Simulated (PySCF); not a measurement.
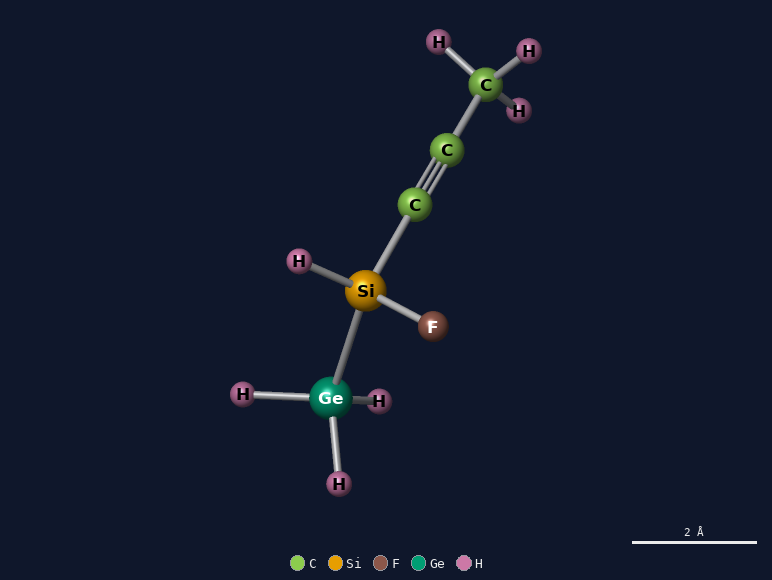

Multiple sticks mark multiple bonds (one Kekulé form).

The geometry was computed by an optimisation with GFN2-xTB. No frequency run is at hand to confirm it as a minimum.

Count the atoms of each element.

Answer. C3H7FGeSi, 13 atoms: 3 carbon, 7 hydrogen, 1 fluorine, 1 germanium and 1 silicon.

Count the bonded pairs by element.

Answer. 3 C–H, 3 Ge–H, 2 C–C, 1 C–Si, 1 F–Si, 1 Ge–Si, 1 Si–H.

Which point group does it belong to?

Answer. C1.

More results for the same structure follow; atom numbers are the same in all pictures, views and colours differ.

**Geometry**

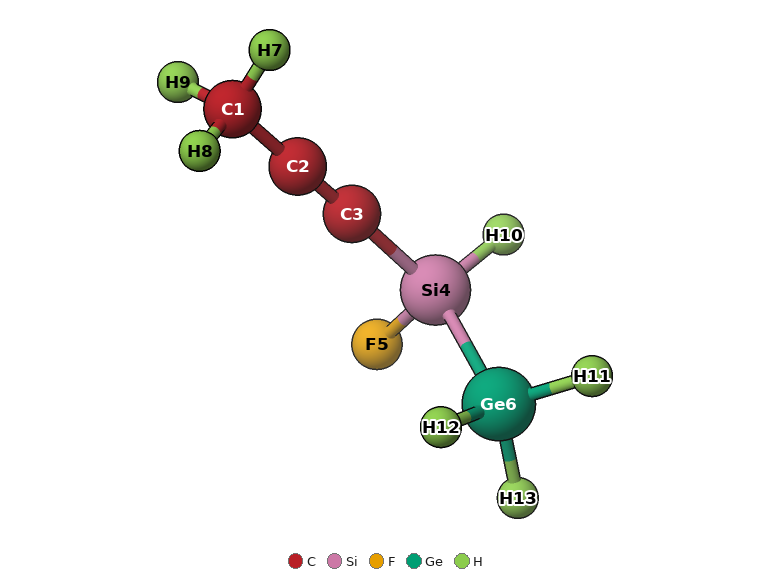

The atoms are numbered. No frequency run is at hand to confirm it as a minimum.

Which atoms are bonded, and how long are the bonds?

```json
{"bond": "C1–C2", "length (Å)": "1.443"}
{"bond": "C1–H7", "length (Å)": "1.090"}
{"bond": "C1–H8", "length (Å)": "1.090"}
{"bond": "C1–H9", "length (Å)": "1.090"}
{"bond": "C2–C3", "length (Å)": "1.206"}
{"bond": "C3–Si4", "length (Å)": "1.840"}
{"bond": "Si4–F5", "length (Å)": "1.615"}
{"bond": "Si4–Ge6", "length (Å)": "2.329"}
{"bond": "Si4–H10", "length (Å)": "1.459"}
{"bond": "Ge6–H11", "length (Å)": "1.500"}
{"bond": "Ge6–H12", "length (Å)": "1.499"}
{"bond": "Ge6–H13", "length (Å)": "1.499"}
```

**Dipole moment**

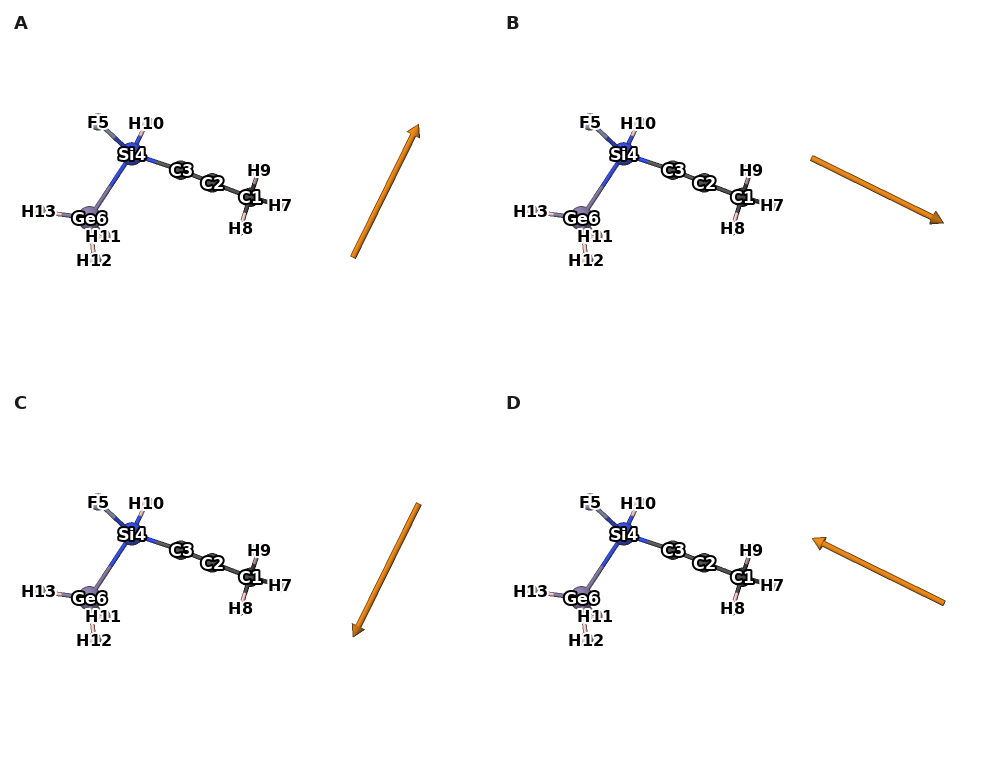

The same molecule four times, each with an arrow. No frequency run is at hand to confirm it as a minimum. Properties computed with B3LYP/pcJ-1 (pcSseg-1 on Ge), gas phase (PySCF 2.14.0).

Which arrow points along the dipole moment, from the negative to the positive end?

Answer. B. The dipole moment is 2.74 D; it points from the side of H13 to the side of H7 (the outermost atoms at the two ends).

**Spin–spin coupling**

No frequency run is at hand to confirm it as a minimum. Properties computed with B3LYP/pcJ-1 (pcSseg-1 on Ge) indirect spin-spin coupling, non-relativistic, gas phase (PySCF 2.14.0). Isotopes: 13C, 19F, 1H, 29Si.

Give the spin–spin coupling constants of these pairs, with the number of bonds between them: Si4/H10, Si4/F5, Si4/H12, Si4/H13, Si4/H11, F5/H10, C1/Si4, F5/H11, F5/H12, F5/H13.

| pair | bonds apart | J (Hz) |
| --- | --- | --- |
| Si4, H10 | 1 | −266.0 |
| Si4, F5 | 1 | 394.1 |
| Si4, H12 | 2 | −10.7 |
| Si4, H13 | 2 | −11.8 |
| Si4, H11 | 2 | −22.3 |
| F5, H10 | 2 | 51.2 |
| C1, Si4 | 3 | −1.9 |
| F5, H11 | 3 | 24.9 |
| F5, H12 | 3 | 0.6 |
| F5, H13 | 3 | −1.4 |

Density functionals are unreliable for couplings to fluorine, so those rows may be far off.

**Quadrupole coupling**

No frequency run is at hand to confirm it as a minimum. Electric field gradients from the ground-state density, B3LYP/pcJ-1 (pcSseg-1 on Ge) (PySCF 2.14.0), non-relativistic apart from any core potentials.

Give the largest field-gradient component, the quadrupole coupling constant and the asymmetry for 73Ge at Ge6 (Q = −196 mb), 2H at H7 (Q = 2.86 mb), 2H at H8 (Q = 2.86 mb).

| atom | V_zz (a.u.) | e²qQ/h (MHz) | η |
| --- | --- | --- | --- |
| Ge6 | −0.097 | 4.47 | 0.41 |
| H7 | 0.297 | 0.200 | 0.04 |
| H8 | 0.297 | 0.200 | 0.04 |

The geometry is semi-empirical. Around Ge, Si such bond lengths and angles can be off by a tenth of an ångström or more and by several degrees, and values that hang on the shape move with them.

Run time: the PySCF run behind this (13 atoms in its input) took 92 s on one thread of Arm Neoverse V1, with a peak memory of 1 GiB. The host was shared with other jobs.
